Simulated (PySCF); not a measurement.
# CN (SMILES [C]#N) at UM06-2X/cc-pVTZ

What is the vertical doublet–quartet gap of CN at UM06-2X/cc-pVTZ? 

The calculation is run with PySCF 2.14.0.

3 further runs of the same task are left out: 3 set aside as unsound or not needed.

### Step 1. The system as given

CN: 2 atoms, total charge 0, spin state doublet. SMILES: `[C]#N`. The coordinates come from a PBE0-D4/def2-TZVP relaxation.

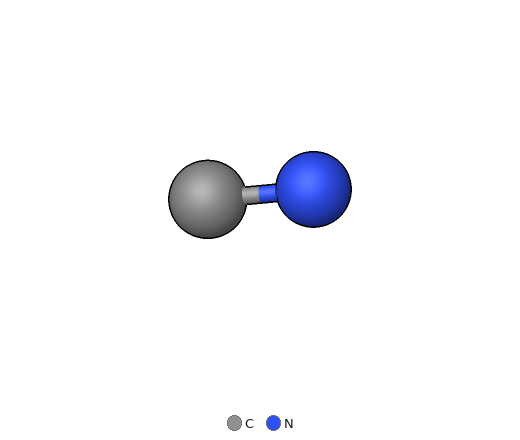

The structure, seen from a chosen angle (carbon grey, nitrogen blue).

### Step 2. The energy at UM06-2X/cc-pVTZ

Input file geometry.xyz:

```xyz
2
CN
C      0.495600    -0.160400     0.255200
N     -0.495600     0.160400    -0.255200
```

Input file calc.py:

```python
from pyscf import gto, dft

mol = gto.M(
    atom='geometry.xyz',
    verbose=3,
    max_memory=1860,
    spin=1,
    basis='cc-pvtz',
)

calc0 = dft.UKS(mol)
calc0.xc = 'm06-2x'
calc0.grids.level = 5
calc0.conv_tol = 1e-10
calc0.kernel()
if not calc0.converged:
    calc0 = calc0.newton().run(calc0.mo_coeff, calc0.mo_occ)

e_final = calc0.e_tot
print(f'total energy: {e_final:.8f} hartree')
```

The run is started by

```sh
$ OMP_NUM_THREADS=1 python calc.py
```

Standard output:

```text
WARN: HOMO -0.311264823492408 >= LUMO -0.311264823492412

converged SCF energy = -92.7095973896434  <S^2> = 0.76550657  2S+1 = 2.0154469
total energy: -92.70959739 hartree
```

Run time: 15 s. Hardware: 1 thread of Arm Neoverse V2, shared host; peak memory 0.33 GiB.

### Step 3. The quartet at the same level

Input file input.py:

```python
from pyscf import gto, dft

mol = gto.Mole()
mol.atom = '''
C      0.936548    -0.303112     0.482258
N     -0.936548     0.303112    -0.482258
'''
mol.verbose = 4
mol.max_memory = 1860
mol.unit = 'bohr'
mol.spin = 3
mol.basis = 'cc-pvtz'
mol.build()

calc0 = dft.UKS(mol)
calc0.xc = 'm06-2x'
calc0.conv_tol = 1e-10
calc0.grids.level = 5
calc0.kernel()
if not calc0.converged:
    calc0 = calc0.newton().run(calc0.mo_coeff, calc0.mo_occ)

etot = calc0.e_tot
print('E(%s) = %.9f' % ('M06-2X', etot))
```

The run is started by

```sh
$ OMP_NUM_THREADS=1 python input.py
```

Standard output:

```text
PySCF version 2.14.0

[INPUT] num. atoms = 2
[INPUT] num. electrons = 13
[INPUT] charge = 0
[INPUT] spin (= nelec alpha-beta = 2S) = 3
[INPUT] symmetry False subgroup None
[INPUT] Mole.unit = bohr
[INPUT] Symbol           X                Y                Z      unit          X                Y                Z       unit  Magmom
[INPUT]  1 C      0.495599858533  -0.160399962756   0.255199943384 AA    0.936548000000  -0.303112000000   0.482258000000 Bohr   0.0
[INPUT]  2 N     -0.495599858533   0.160399962756  -0.255199943384 AA   -0.936548000000   0.303112000000  -0.482258000000 Bohr   0.0

nuclear repulsion = 19.1577467360367
number of shells = 18
number of NR pGTOs = 84
number of NR cGTOs = 60
basis = cc-pvtz
ecp = {}

[... 33 lines left out ...]
[... the frontier-level lines of each cycle are left out ...]
[... 1 line left out ...]
[... 1 line left out ...]
[... 5 lines left out ...]
[... 5 lines left out ...]
[... 54 lines left out ...]
converged SCF energy = -92.4711612812015  <S^2> = 3.758112  2S+1 = 4.004054
E(M06-2X) = -92.471161281
```

It took 15 s on 1 thread of Arm Neoverse V2, shared host; peak memory 0.33 GiB.

### Step 4. What came out

At UM06-2X/cc-pVTZ:

| quantity | value |
| --- | --- |
| doublet: total energy | -92.70960 Eh |
| doublet: dipole moment | 1.82 D |
| doublet: HOMO energy (highest over α and β) | -12.08 eV |
| doublet: LUMO energy (lowest over α and β) | -4.98 eV |
| doublet: ⟨S²⟩ | 0.766 |
| quartet: total energy | -92.47116 Eh |
| quartet: dipole moment | 1.32 D |
| quartet: HOMO energy (highest over α and β) | -5.60 eV |
| quartet: LUMO energy (lowest over α and β) | -5.25 eV |
| quartet: ⟨S²⟩ | 3.758 |
| vertical energy of the quartet above the doublet | 6.488 eV |

In words: At this shape the quartet lies 6.49 eV (150 kcal/mol) above the doublet.
